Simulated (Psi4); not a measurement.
**CuCl2: energy and gradient calculation (part 2 of 2)**

CuCl2, multiplicity 2, SMILES [Cl][Cu][Cl]; HF/cc-pVTZ, UHF, dispersion D3(BJ) (Psi4 1.11). The geometry comes from this level: GFN2-xTB.

Geometry of the input (Å):
```
Cu -0.0002  -0.0001  -0.0003
Cl -0.0153  -0.0193  2.0345
Cl 0.0155  0.0194  -2.0342
```

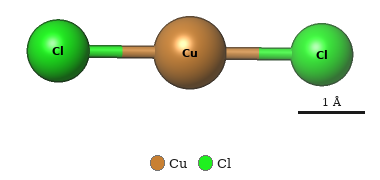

Fig. 1: The structure as given in the input (ball-and-stick view, seen on its broad side). Sticks mark near contacts.

### What the program printed, continued
```
   -------------------------------------------------------
    Irrep   Nso     Nmo     Nalpha   Nbeta   Ndocc  Nsocc
   -------------------------------------------------------
     A'        90      90      24      23      23       1
     A"        46      46       8       8       8       0
   -------------------------------------------------------
    Total     136     136      32      31      31       1
   -------------------------------------------------------

  ==> Iterations <==

                           Total Energy        Delta E     RMS |[F,P]|

   @DF-UHF iter   0: -2555.68394076215873   -2.55568e+03   3.90328e-02
   @DF-UHF iter   1: -2557.94039721863328   -2.25646e+00   4.85672e-03 DIIS/ADIIS
   @DF-UHF iter   2: -2558.08169424393827   -1.41297e-01   2.72868e-03 DIIS/ADIIS
   @DF-UHF iter   3: -2558.11521609893589   -3.35219e-02   2.08652e-03 DIIS/ADIIS
   @DF-UHF iter   4: -2558.13080577771689   -1.55897e-02   5.68626e-04 DIIS/ADIIS
   @DF-UHF iter   5: -2558.13471346405868   -3.90769e-03   1.65792e-04 DIIS/ADIIS
   @DF-UHF iter   6: -2558.13495258567173   -2.39122e-04   4.37632e-05 DIIS
   @DF-UHF iter   7: -2558.13496653393850   -1.39483e-05   1.17463e-05 DIIS
   @DF-UHF iter   8: -2558.13496854849154   -2.01455e-06   4.45971e-06 DIIS
   @DF-UHF iter   9: -2558.13496891965178   -3.71160e-07   1.75222e-06 DIIS
   @DF-UHF iter  10: -2558.13496898549238   -6.58406e-08   5.81100e-07 DIIS
   @DF-UHF iter  11: -2558.13496899163465   -6.14227e-09   1.29915e-07 DIIS
   @DF-UHF iter  12: -2558.13496899194297   -3.08319e-10   5.03300e-08 DIIS
   @DF-UHF iter  13: -2558.13496899196434   -2.13731e-11   2.10428e-08 DIIS
   @DF-UHF iter  14: -2558.13496899196753   -3.18323e-12   2.73451e-09 DIIS
  Energy and wave function converged.

  ==> Post-Iterations <==

   @Spin Contamination Metric:   2.125341636E-03
   @S^2 Expected:                7.500000000E-01
   @S^2 Observed:                7.521253416E-01
   @S   Expected:                5.000000000E-01
   @S   Observed:                5.000000000E-01

    Orbital Energies [Eh]
    ---------------------

    Alpha Occupied:

       1Ap  -329.116297     2Ap  -104.819178     3Ap  -104.819095
       4Ap   -41.191954     5Ap   -36.002268     1App  -36.002268
       6Ap   -35.954682     7Ap   -10.545917     8Ap   -10.545820
       9Ap    -8.012354    10Ap    -8.012255     2App   -8.011302
      11Ap    -8.011302     3App   -8.011206    12Ap    -8.011206
      13Ap    -5.404268    14Ap    -3.742856     4App   -3.742856
      15Ap    -3.658424    16Ap    -1.090287    17Ap    -1.068410
      18Ap    -0.933892     5App   -0.874243    19Ap    -0.846963
       6App   -0.846963    20Ap    -0.815126    21Ap    -0.522276
      22Ap    -0.495882     7App   -0.473847    23Ap    -0.473847
      24Ap    -0.453244     8App   -0.453244

    Alpha Virtual:

      25Ap     0.040839     9App    0.070035    26Ap     0.070035
      27Ap     0.140481    28Ap     0.170352    10App    0.212728
      29Ap     0.212728    30Ap     0.395697    31Ap     0.425802
      32Ap     0.444972    11App    0.449791    33Ap     0.479833
      12App    0.479833    34Ap     0.517349    13App    0.517349
      35Ap     0.556565    36Ap     0.566289    37Ap     0.575324
      14App    0.575324    38Ap     0.661106    15App    0.661163
      39Ap     0.725234    40Ap     0.726126    16App    0.727148
      41Ap     0.760088    17App    0.760088    42Ap     0.784907
      43Ap     1.016156    18App    1.016156    44Ap     1.042664
      45Ap     1.061317    19App    1.061317    46Ap     1.160360
      47Ap     1.393434    48Ap     1.401290    20App    2.105342
      49Ap     2.105342    50Ap     2.120340    51Ap     2.142012
      21App    2.165173    52Ap     2.247309    22App    2.247381
      53Ap     2.283031    23App    2.285083    24App    2.306000
      54Ap     2.306000    25App    2.386376    55Ap     2.386376
      56Ap     2.394494    26App    2.394603    27App    2.418070
      57Ap     2.418070    28App    2.418202    58Ap     2.418202
      59Ap     2.429452    60Ap     2.431151    29App    2.431242
      30App    2.445618    61Ap     2.445618    62Ap     2.499848
      31App    2.577732    63Ap     2.577732    64Ap     2.587337
      65Ap     2.646763    32App    2.646763    66Ap     2.782606
      33App    2.782606    67Ap     2.796374    68Ap     2.866487
      69Ap     3.622105    70Ap     3.710065    34App    3.710065
      71Ap     3.747644    35App    3.769234    36App    3.941022
      72Ap     3.941022    73Ap     4.343585    74Ap     4.532262
      37App    4.536034    75Ap     4.536036    76Ap     5.067800
      77Ap     5.088437    78Ap     5.585259    79Ap     8.251708
      38App    8.294361    39App    8.466423    80Ap     8.466423
      81Ap     9.180661    82Ap    14.078115    40App   14.078115
      83Ap    14.122734    41App   14.163640    42App   14.219242
      84Ap    14.219242    85Ap    14.281728    43App   14.283048
      86Ap    14.323913    44App   14.323913    87Ap    14.337935
      45App   14.370193    88Ap    14.375167    46App   14.375167
      89Ap    14.395076    90Ap    14.403613

    Beta Occupied:

       1Ap  -329.115245     2Ap  -104.819284     3Ap  -104.819202
       4Ap   -41.149172     1App  -35.945799     5Ap   -35.945799
       6Ap   -35.943177     7Ap   -10.546025     8Ap   -10.545928
       9Ap    -8.012626    10Ap    -8.012527    11Ap    -8.011459
       2App   -8.011459    12Ap    -8.011363     3App   -8.011363
      13Ap    -5.297396    14Ap    -3.628958     4App   -3.565502
      15Ap    -3.565502    16Ap    -1.088033    17Ap    -1.069258
       5App   -0.852596    18Ap    -0.799729     6App   -0.799729
      19Ap    -0.760400    20Ap    -0.517358    21Ap    -0.497241
       7App   -0.473936    22Ap    -0.473936    23Ap    -0.452193
       8App   -0.452193

    Beta Virtual:

      24Ap     0.043798     9App    0.071347    25Ap     0.071347
      26Ap     0.106885    27Ap     0.140447    28Ap     0.177006
      10App    0.217370    29Ap     0.217370    30Ap     0.395999
      31Ap     0.426844    11App    0.451272    32Ap     0.481330
      12App    0.481330    33Ap     0.518576    34Ap     0.518836
      13App    0.518837    35Ap     0.556600    36Ap     0.569930
      37Ap     0.575300    14App    0.575300    15App    0.660875
      38Ap     0.660944    39Ap     0.725013    16App    0.727036
      40Ap     0.737322    41Ap     0.759642    17App    0.759642
      42Ap     0.788719    43Ap     1.031017    18App    1.031017
      44Ap     1.045892    45Ap     1.061976    19App    1.061976
      46Ap     1.161048    47Ap     1.394563    48Ap     1.403105
      49Ap     2.113067    20App    2.113067    50Ap     2.126914
      21App    2.172785    22App    2.247167    51Ap     2.247264
      52Ap     2.250188    23App    2.285773    24App    2.305851
      53Ap     2.305851    54Ap     2.325127    25App    2.387865
      55Ap     2.387865    26App    2.394335    56Ap     2.394552
      27App    2.417877    57Ap     2.417877    28App    2.418007
      58Ap     2.418007    59Ap     2.429275    29App    2.430969
      60Ap     2.430987    30App    2.449086    61Ap     2.449086
      62Ap     2.502156    31App    2.577469    63Ap     2.577469
      64Ap     2.587003    65Ap     2.646512    32App    2.646512
      66Ap     2.785756    33App    2.785756    67Ap     2.802391
      68Ap     2.870315    69Ap     3.626826    34App    3.771630
      35App    3.797563    70Ap     3.797563    71Ap     3.817682
      36App    3.960373    72Ap     3.960373    73Ap     4.353485
      74Ap     4.561550    37App    4.578595    75Ap     4.578595
      76Ap     5.079049    77Ap     5.089250    78Ap     5.587260
      38App    8.309148    79Ap     8.422184    39App    8.489462
      80Ap     8.489462    81Ap     9.203227    40App   14.176699
      82Ap    14.210273    41App   14.210273    83Ap    14.240065
      42App   14.270692    84Ap    14.270692    85Ap    14.363774
      43App   14.364201    44App   14.373076    86Ap    14.373076
      45App   14.377081    87Ap    14.392116    88Ap    14.396974
      46App   14.396974    89Ap    14.417009    90Ap    14.439417

    Final Occupation by Irrep:
             Ap   App
    DOCC [    23,    8 ]
    SOCC [     1,    0 ]
    NA   [    24,    8 ]
    NB   [    23,    8 ]

  @DF-UHF Final Energy: -2558.13496899196753

   => Energetics <=

    Nuclear Repulsion Energy =            294.0444377552234982
    One-Electron Energy =               -4140.1529495554805180
    Two-Electron Energy =                1287.9974123199592668
    Total Energy =                      -2558.1349689919675257

  UHF NO Occupations:
  HONO-2 :   22 Ap 1.9998387
  HONO-1 :   23 Ap 1.9995369
  HONO-0 :   24 Ap 1.0000000
  LUNO+0 :   25 Ap 0.0004631
  LUNO+1 :   26 Ap 0.0001613
  LUNO+2 :    9App 0.0001613
  LUNO+3 :   10App 0.0000961

Computation Completed

Properties will be evaluated at   0.000000,   0.000000,   0.000000 [a0]

Properties computed using the SCF density matrix

 Multipole Moments:

 ------------------------------------------------------------------------------------
     Multipole            Electronic (a.u.)      Nuclear  (a.u.)        Total (a.u.)
 ------------------------------------------------------------------------------------

 L = 1.  Multiply by 2.5417464519 to convert [e a0] to [Debye]
 Dipole X            :          0.0010146           -0.0004933            0.0005213
 Dipole Y            :         -0.0024278            0.0007844           -0.0016435
 Dipole Z            :          0.0000000            0.0000000            0.0000000
 Magnitude           :                                                    0.0017242

 ------------------------------------------------------------------------------------

	total time  =         10 seconds =       0.17 minutes

         ------------------------------------------------------------
                                   SCF GRAD
         ------------------------------------------------------------

  ==> Geometry <==

    Molecular point group: cs
    Full point group: Cs

    Geometry (in Angstrom), charge = 0, multiplicity = 2:

       Center              X                  Y                   Z               Mass
    ------------   -----------------  -----------------  -----------------  -----------------
         CU           0.000163870405    -0.000260556952     0.000000000000    62.929597720000
         CL           0.022871740355     2.034609158175     0.000000000000    34.968852682000
         CL          -0.023166639898    -2.034140262488     0.000000000000    34.968852682000

  Nuclear repulsion =  294.044437755223498

  ==> Basis Set <==

  Basis Set: CC-PVTZ
    Blend: CC-PVTZ
    Number of shells: 44
    Number of basis functions: 136
    Number of Cartesian functions: 162
    Spherical Harmonics?: true
    Max angular momentum: 4

  ==> DFJKGrad: Density-Fitted SCF Gradients <==

    Gradient:                    1
    J tasked:                  Yes
    K tasked:                  Yes
    wK tasked:                  No
    Integrals threads:           1
    Memory [MiB]:             1144
    Schwarz Cutoff:          1E-12
    Fitting Condition:       1E-10

   => Auxiliary Basis Set <=

  Basis Set: (CC-PVTZ AUX)
    Blend: CC-PVTZ-JKFIT + DEF2-UNIVERSAL-JKFIT
    Number of shells: 132
    Number of basis functions: 506
    Number of Cartesian functions: 667
    Spherical Harmonics?: true
    Max angular momentum: 6

  -Total Gradient:
     Atom            X                  Y                   Z
    ------   -----------------  -----------------  -----------------
       1       -0.000008575176    -0.000454980495     0.000000000000
       2       -0.000438438983    -0.038896296162     0.000000000000
       3        0.000447014158     0.039351276652     0.000000000000

	total time  =          8 seconds =       0.13 minutes

  Variable Map:
  ----------------------------------------------------------------------------
  "CURRENT ENERGY"                         =>   -2558.134968991968
  "CURRENT REFERENCE ENERGY"               =>   -2558.134968991968
  "DD SOLVATION ENERGY"                    =>       0.000000000000
  "DISPERSION CORRECTION ENERGY"           =>      -0.023869511670
  "HF KINETIC ENERGY"                      =>    2558.524626992720
  "HF POTENTIAL ENERGY"                    =>   -5116.659595984687
  "HF TOTAL ENERGY"                        =>   -2558.111099480298
  "HF VIRIAL RATIO"                        =>       1.999847702071
  "HF-D3(BJ) DISPERSION CORRECTION ENERGY" =>      -0.023869511670
  "NUCLEAR REPULSION ENERGY"               =>     294.044437755223
  "ONE-ELECTRON ENERGY"                    =>   -4140.152949555481
  "PCM POLARIZATION ENERGY"                =>       0.000000000000
  "PE ENERGY"                              =>       0.000000000000
  "SCF ITERATION ENERGY"                   =>   -2558.134968991968
  "SCF ITERATIONS"                         =>      14.000000000000
  "SCF TOTAL ENERGY"                       =>   -2558.134968991968
  "TWO-ELECTRON ENERGY"                    =>    1287.997412319959

  Array Variable Map:
  ----------------------------------------------------------------------------
  "-D GRADIENT"                            =>       0.000000441994 ... 0.000000000000 3 by 3
  "CURRENT DIPOLE"                         =>       0.000521309219 ... 0.000000000000 1 by 3
  "CURRENT GRADIENT"                       =>      -0.000008575176 ... 0.000000000000 3 by 3
  "DISPERSION CORRECTION GRADIENT"         =>       0.000000441994 ... 0.000000000000 3 by 3
  "HF TOTAL GRADIENT"                      =>      -0.000008575176 ... 0.000000000000 3 by 3
  "HF-D3(BJ) DISPERSION CORRECTION GRADIENT" =>       0.000000441994 ... 0.000000000000 3 by 3
  "SCF DIPOLE"                             =>       0.000521309219 ... 0.000000000000 1 by 3
  "SCF TOTAL ENERGIES"                     =>   -2555.683940762159 ... -2558.134968991968 1 by 15
  "SCF TOTAL GRADIENT"                     =>      -0.000008575176 ... 0.000000000000 3 by 3

    Psi4 run time: 0:00:18.43
```

### Summary

```tsv
quantity	value
outcome	converged
total energy	−2558.134969 hartree
dispersion energy	−0.023870 hartree
basis functions	136
largest force	2.024 eV/Å
⟨S²⟩	0.752
dipole moment	0.00 D
hardware	1 thread of Intel Xeon (Granite Rapids), 12 GiB of memory available, shared host
wall time	19 s
peak memory	0.74 GiB
```

Settings noted for this run: guess set to gwh; basis_guess set to STO-3G.
